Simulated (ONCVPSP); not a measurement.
**Ge: generating and testing an ONCV potential**

Do these settings give a usable potential? It is generated, then checked for transferability, scattering, ghosts and hardness.

Method: ONCVPSP 4.0.1.1 (patched build), PBEsol, scalar-relativistic.

## (1) The design

Typed settings, in words:

- element: germanium (Ge, Z = 32)
- type: optimised norm-conserving Vanderbilt (ONCV)
- frozen core: [Ar]
- valence charge: 14
- reference configuration: 3d10 4s2 4p2
- partial waves: 4s: rc 1.85 bohr, ncon 3, nbas 8, qcut 3.5 1/bohr, 3 projectors, debl 3.6 Ha; 4p: rc 2.15 bohr, ncon 4, nbas 7, qcut 3.3 1/bohr, 1 projector; 3d: rc 0.70 bohr, ncon 3, nbas 7, qcut 25.2 1/bohr, 2 projectors, debl 2.2 Ha
- local potential: polynomial inside 0.60 bohr (lpopt 5, dvloc0 3 Ha)
- core correction: Teter function, fcfact 2, rcfact 1.7

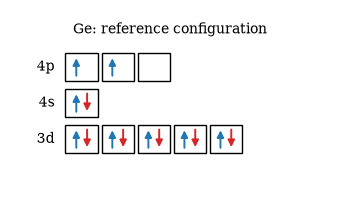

The outer shells as boxes. The arrows follow Hund's rule for the drawing; the calculation itself is spin-unpolarised.

An earlier all-electron run gives the scale for the radii.

All-electron outer shells of the reference configuration (PBEsol, scalar-relativistic, ld1.x):

```
shell  level (eV)  outermost node (bohr)  outermost maximum (bohr)
   3s     -168.12                   0.26                      0.54
   3p     -115.43                   0.23                      0.54
   3d      -29.31                      –                      0.50
   4s      -11.74                   0.77                      1.75
   4p       -3.90                   0.82                      2.22
```

## (2) Generation

Input file Ge.dat:

```
# ATOM AND REFERENCE CONFIGURATION
# atsym  z   nc   nv     iexc    psfile
  Ge 32.00    5    3  -116133      upf
#
#   n    l    f
    1    0    2.00
    2    0    2.00
    2    1    6.00
    3    0    2.00
    3    1    6.00
    3    2   10.00
    4    0    2.00
    4    1    2.00
#
# PSEUDOPOTENTIAL AND OPTIMIZATION
# lmax
    2
#
#   l,   rc,      ep,       ncon, nbas, qcut
    0    1.85    0.00    3    8    3.50
    1    2.15    0.00    4    7    3.30
    2    0.70    0.00    3    7   25.20
#
# LOCAL POTENTIAL
# lloc, lpopt,  rc(5),   dvloc0
    4    5    0.60    3.00
#
# VANDERBILT-KLEINMAN-BYLANDER PROJECTORs
# l, nproj, debl
    0    3    3.60
    1    1    1.30
    2    2    2.20
#
# MODEL CORE CHARGE
# icmod, fcfact, rcfact
    3    2.00    1.70
#
# LOG DERIVATIVE ANALYSIS
# epsh1, epsh2, depsh
   -3.00    5.00    0.02
#
# OUTPUT GRID
# rlmax, drl
    6.00    0.01
#
# TEST CONFIGURATIONS
# ncnf
    4
# nvcnf
#   n    l    f
    3
    3    2   10.00
    4    0    2.00
    4    1    1.00
#
    3
    3    2   10.00
    4    0    2.00
    4    1    0.00
#
    3
    3    2   10.00
    4    0    1.00
    4    1    0.00
#
    3
    3    2   10.00
    4    0    1.00
    4    1    3.00
#
```

Started as:

```
oncvpsp.x < Ge.dat > Ge.out
```

What the program wrote to Ge.out (without the consistency checks and plot data):

```text
ONCVPSP  (Optimized Norm-Conservinng Vanderbilt PSeudopotential)
scalar-relativistic version 4.0.1.1, modified

#   n    l    f        energy (Ha)
    1    0    2.00    -4.0247926E+02
    2    0    2.00    -5.0369946E+01
    2    1    6.00    -4.4028549E+01
    3    0    2.00    -6.1781554E+00
    3    1    6.00    -4.2418163E+00
    3    2   10.00    -1.0772108E+00
    4    0    2.00    -4.3157489E-01
    4    1    2.00    -1.4321623E-01

Reference configufation results
  iterations    26
  all-electron total energy (Ha)   -2.09729404D+03

Begin loop to  construct optimized pseudo wave functions
and semi-local pseudopoentials for all angular momenta

   Wellstate for l =  0  n =  6
     eigenvalue =   3.1684
     asymptotic potential =   3.6684
     half-point radius =  3.1648

   Wellstate for l =  0  n =  7
     eigenvalue =   6.7684
     asymptotic potential =   7.2684
     half-point radius =  2.9941

Calculating optimized projector #   1

 for l=   0

    Fraction of norm inside rc  0.419193
    Optimizing pswf for qcut=   3.51 a_B^-1,  ecut=   6.14 Ha
    Residual kinetic energy error=  1.85D-03 Ha

    Energy error per electron        Cutoff
         Ha          eV             Ha
         0.01000     0.27211        4.29
         0.00100     0.02721        8.61
         0.00010     0.00272       53.48
         0.00001     0.00027       98.12

Calculating optimized projector #   2

 for l=   0

    Fraction of norm inside rc  0.119841
    Optimizing pswf for qcut=   3.51 a_B^-1,  ecut=   6.14 Ha
    Residual kinetic energy error=  1.02D-01 Ha

    Energy error per electron        Cutoff
         Ha          eV             Ha
         0.01000     0.27211       13.66
         0.00100     0.02721       63.03
         0.00010     0.00272       88.42

Calculating optimized projector #   3

 for l=   0

    Fraction of norm inside rc  0.125470
    Optimizing pswf for qcut=   3.51 a_B^-1,  ecut=   6.14 Ha
    Residual kinetic energy error=  3.12D-01 Ha

    Energy error per electron        Cutoff
         Ha          eV             Ha
         0.01000     0.27211       20.41
         0.00100     0.02721       66.62
         0.00010     0.00272      121.36

Calculating optimized projector #   1

 for l=   1

    Fraction of norm inside rc  0.308638
    Optimizing pswf for qcut=   3.29 a_B^-1,  ecut=   5.42 Ha
    Residual kinetic energy error=  7.33D-04 Ha

    Energy error per electron        Cutoff
         Ha          eV             Ha
         0.01000     0.27211        1.81
         0.00100     0.02721        4.05
         0.00010     0.00272       24.10
         0.00001     0.00027       31.14

   Wellstate for l =  2  n =  4
     eigenvalue =   1.1228
     asymptotic potential =   1.6228
     half-point radius =  2.4219

Calculating optimized projector #   1

 for l=   2

    Fraction of norm inside rc  0.556784
    Optimizing pswf for qcut=  25.21 a_B^-1,  ecut= 317.85 Ha
    Residual kinetic energy error=  3.00D-08 Ha

    Energy error per electron        Cutoff
         Ha          eV             Ha
         0.01000     0.27211      176.66
         0.00100     0.02721      213.91
         0.00010     0.00272      245.10
         0.00001     0.00027      270.57

Calculating optimized projector #   2

 for l=   2

    Fraction of norm inside rc  0.065160
    Optimizing pswf for qcut=  25.21 a_B^-1,  ecut= 317.85 Ha
    Residual kinetic energy error=  7.80D-09 Ha

    Energy error per electron        Cutoff
         Ha          eV             Ha
         0.01000     0.27211      145.88
         0.00100     0.02721      189.78
         0.00010     0.00272      226.72
         0.00001     0.00027      256.94

Construct Vanderbilt / Kleinmman-Bylander projectors

B matrix Hermiticity error, ll=   0
   1   2   -2.3442E-04
   1   3    2.9475E-04
   2   3    2.5304E-04

  Orthonormal projector coefficients  2.5470E+01  8.3302E+00  2.1968E+00

B matrix Hermiticity error, ll=   2
   1   2    3.9623E-04

  Orthonormal projector coefficients -2.9024E+01 -6.1053E+00

Model core correction analysis
  based on d2Exc/dn_idn_j

d2excae - all-electron derivatives

   -3.319715D-02   -6.060385D-03   -2.761539D-03
   -6.059872D-03   -3.190151D-02   -2.442853D-02
   -2.761451D-03   -2.442777D-02   -2.641471D-02

d2excps - pseudofunction derivatives with no core correction

   -5.431626D-02   -7.207112D-03   -2.936733D-03
   -7.206669D-03   -3.168696D-02   -2.440588D-02
   -2.936692D-03   -2.440539D-02   -2.637755D-02

rms 2nd derivative error    7.061293E-03

rmatch, rhocmatch    0.7328   19.5814

Teter function model core charge with specified parameters

d2excps - pseudofunction derivatives with core correction

   -4.193227D-02   -6.075013D-03   -2.579056D-03
   -6.074549D-03   -3.121103D-02   -2.428234D-02
   -2.578983D-03   -2.428143D-02   -2.636676D-02

rms 2nd derivative error    2.922920E-03

Pseudoatom total energy  -94.358097

Diagnostic tests using Vanderbilt-Kleinman-Bylander pseudopotentials
  1 or more projectors used as specified by nproj input data

   l    rcore       rmatch      e in        delta e   norm test  slope test

   0   1.8521509   1.9083862  -0.4315749   0.0000853   1.0001095   1.0011099
   0   1.8521509   1.9083862   3.1684251   0.0004954   1.0000820   1.0000820
   0   1.8521509   1.9083862   6.7684251   0.0012051   1.0004255   1.0004255

   1   2.1509281   2.2162349  -0.1432162  -0.0000001   1.0000010   1.0005451

   2   0.7027543   0.7240914  -1.0772108  -0.0000237   1.0002381   1.0002091
   2   0.7027543   0.7240914   1.1227892  -0.0000956   1.0005446   1.0005446

 Testing for bound ghosts
   n   l    E NL Schr. Eq   E Basis Diag.   E Cutoff

       0                       -3.005433    101.23  WARNING - GHOST(-)
   1   0       -0.431490       -0.428463    101.23

       1                       -3.213964     33.04  WARNING - GHOST(-)
   2   1       -0.143216       -0.134682     33.04

   3   2       -1.077235       -1.038760    521.63

 Testing for highly-localized positive-energy ghosts
       l    <radius>/rc     E Basis Diag.   E Cutoff

Test configuration 0

   n   l     f        eae           eps        diff
   1   0  2.0000 -402.47925915
   2   0  2.0000  -50.36994596
   2   1  6.0000  -44.02854919
   3   0  2.0000   -6.17815540
   3   1  6.0000   -4.24181632
   3   2 10.0000   -1.07721084   -1.07723451   -2.37D-05
   4   0  2.0000   -0.43157489   -0.43148958    8.53D-05
   4   1  2.0000   -0.14321623   -0.14321637   -1.31D-07

    Total energies and differences
      AE_ref= -2.09729404D+03  AE_tst= -2.09729404D+03  dif=  0.00D+00
      PS_ref= -9.43580966D+01  PS_tst= -9.43580966D+01  dif=  1.42D-13
      PSP excitation error= -1.42D-13

Test configuration 1

   n   l     f        eae           eps        diff
   1   0  2.0000 -402.81481964
   2   0  2.0000  -50.70273372
   2   1  6.0000  -44.36169648
   3   0  2.0000   -6.51055147
   3   1  6.0000   -4.57423367
   3   2 10.0000   -1.40889149   -1.40683751    2.05D-03
   4   0  2.0000   -0.73106627   -0.73100358    6.27D-05
   4   1  1.0000   -0.41368296   -0.41375831   -7.53D-05

    Total energies and differences
      AE_ref= -2.09729404D+03  AE_tst= -2.09702014D+03  dif=  2.74D-01
      PS_ref= -9.43580966D+01  PS_tst= -9.40841375D+01  dif=  2.74D-01
      PSP excitation error= -5.80D-05

Test configuration 2

   n   l     f        eae           eps        diff
   1   0  2.0000 -403.22436181
   2   0  2.0000  -51.10592045
   2   1  6.0000  -44.76566347
   3   0  2.0000   -6.91266269
   3   1  6.0000   -4.97630339
   3   2 10.0000   -1.80910453   -1.80356997    5.53D-03
   4   0  2.0000   -1.07613442   -1.07654106   -4.07D-04

    Total energies and differences
      AE_ref= -2.09729404D+03  AE_tst= -2.09645239D+03  dif=  8.42D-01
      PS_ref= -9.43580966D+01  PS_tst= -9.35160542D+01  dif=  8.42D-01
      PSP excitation error= -3.96D-04

Test configuration 3

   n   l     f        eae           eps        diff
   1   0  2.0000 -403.75293915
   2   0  2.0000  -51.62171909
   2   1  6.0000  -45.28256486
   3   0  2.0000   -7.42891696
   3   1  6.0000   -5.49206982
   3   2 10.0000   -2.31953567   -2.31365233    5.88D-03
   4   0  1.0000   -1.48424128   -1.48715617   -2.91D-03

    Total energies and differences
      AE_ref= -2.09729404D+03  AE_tst= -2.09517392D+03  dif=  2.12D+00
      PS_ref= -9.43580966D+01  PS_tst= -9.22359875D+01  dif=  2.12D+00
      PSP excitation error= -1.99D-03

Test configuration 4

   n   l     f        eae           eps        diff
   1   0  2.0000 -402.54582572
   2   0  2.0000  -50.43387774
   2   1  6.0000  -44.09247736
   3   0  2.0000   -6.24414314
   3   1  6.0000   -4.30760385
   3   2 10.0000   -1.14115870   -1.14340703   -2.25D-03
   4   0  1.0000   -0.46671607   -0.46702759   -3.12D-04
   4   1  3.0000   -0.16862105   -0.16857519    4.59D-05

    Total energies and differences
      AE_ref= -2.09729404D+03  AE_tst= -2.09700073D+03  dif=  2.93D-01
      PS_ref= -9.43580966D+01  PS_tst= -9.40646407D+01  dif=  2.93D-01
      PSP excitation error= -1.53D-04
```

Run time: 3.1 s. Hardware: 1 thread of Intel Xeon 6975P-C, shared host.

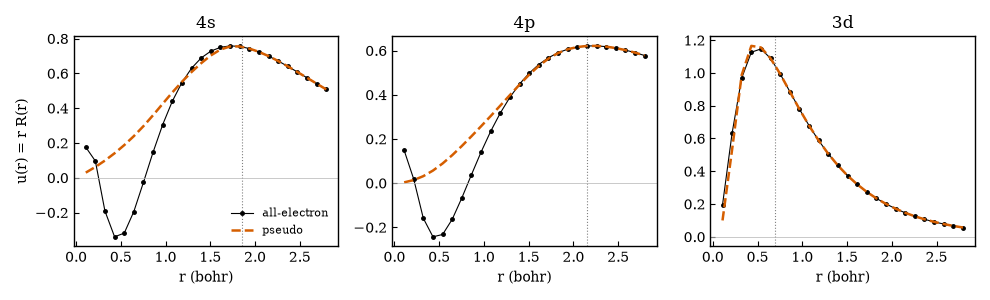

All-electron and pseudo partial waves (4s, 4p, 3d), with the matching radii dotted. The curves join 26 sampled radii, too few to resolve the innermost nodes.

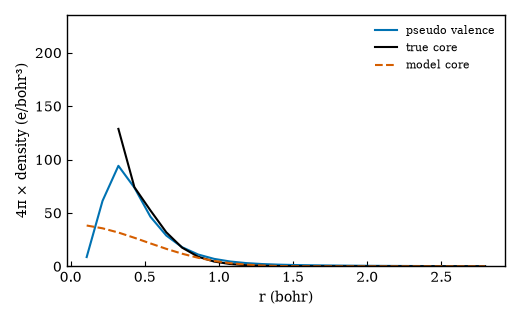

Valence density, true core and model core. The true core is left out near the nucleus, where the program caps it.

## (3) Transferability, from the output's test configurations

Energies count from the reference configuration 3d10 4s2 4p2; the error is all-electron less pseudo.

```csv
valence configuration,charge,ΔE all-electron (eV),error AE − PS (meV)
3d10 4s2 4p1,+1,7.453,-1.6
3d10 4s2 4p0,+2,22.902,-11
3d10 4s1 4p0,+3,57.691,-54
3d10 4s1 4p3,0,7.981,-4.2
```

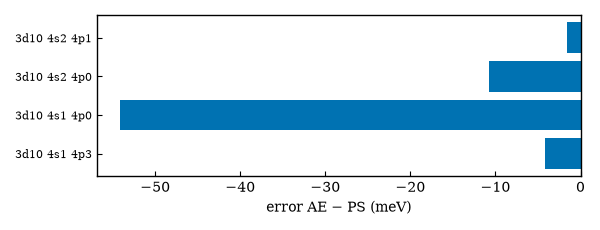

Error of the potential in each test configuration.

## (4) Logarithmic derivatives

Taken from the files of the generation run. The phase is arctan(r·R′/R) of the radial function R, unwrapped, with energies in Ha. A pole is an energy at which the radial function vanishes at the test radius. The pseudo phase is shifted by a multiple of π to meet the all-electron one at the reference energy. Levels narrower than the energy grid can be missing from the poles. The last column is the largest difference on the grid between −0.5 and +0.5 Ha.

```tsv
channel	radius (bohr)	reference (Ha)	poles AE	poles PS	window around the reference with phases within 0.05 rad (Ha)	largest difference near zero (rad)
s	1.87	-0.43	1.46	1.46	above -3.0	0.000
p	2.18	-0.14	1.27	1.22	below 2.1	0.002
d	0.71	-1.08	4.61	4.61	the whole range	0.000
```

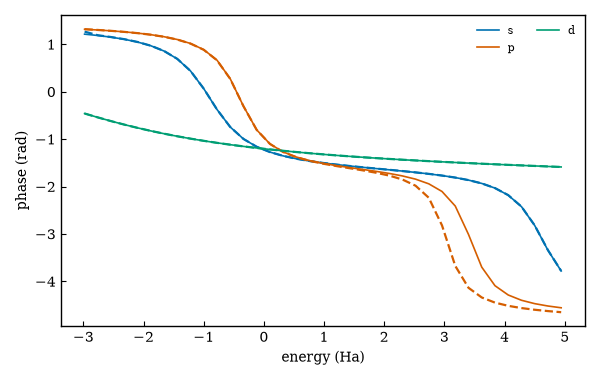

Phases by channel: all-electron solid, pseudo dashed.

## (5) Plane-wave cutoff and ghosts

Read off the output, the cutoffs (Ha) at which the residual kinetic energy of the hardest occupied pseudo-wave falls to 1 and 0.1 mHa per electron: 214 Ha and 245 Ha.

The program's own ghost test: GHOST(-) flagged for s at -81.8 eV, p at -87.5 eV; no localised positive-energy state flagged.

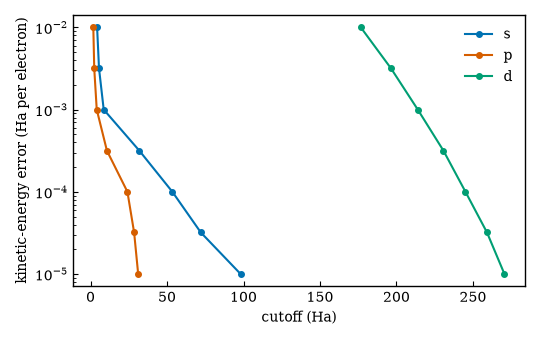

Convergence profile of the first projector's wave in each channel.

## (6) Outcome

| quantity | value |
| --- | --- |
| cutoffs for 1 and 0.1 mHa per electron, occupied waves | 214 Ha and 245 Ha |
| bound ghosts | s at -81.78 eV, p at -87.46 eV |
| GHOST(+) flags | none at low energy |
| largest test error (AE − PS) | -54 meV, for 3d10 4s1 4p0 |
| largest phase difference near zero energy, channels read | 0.002 rad |
| rms error of d²Exc/dn², without and with the model core | 7.06 and 2.92 mHa |

It has a bound ghost (s, p), a state that the atom doesn't have, and that rules the file out. By total energies transferability is fair: the largest error is 54 meV on 57.7 eV, for 3d10 4s1 4p0. That test lies far up in energy; among those under 40 eV, nearer to bonding, the largest error is 11 meV. It counts as very hard, with 214 Ha needed at the looser tolerance. At the looser tolerance the 3d wave is the slowest; 4s needs 9 Ha. Near zero energy the phases of the channels with partial waves agree within 0.002 rad.
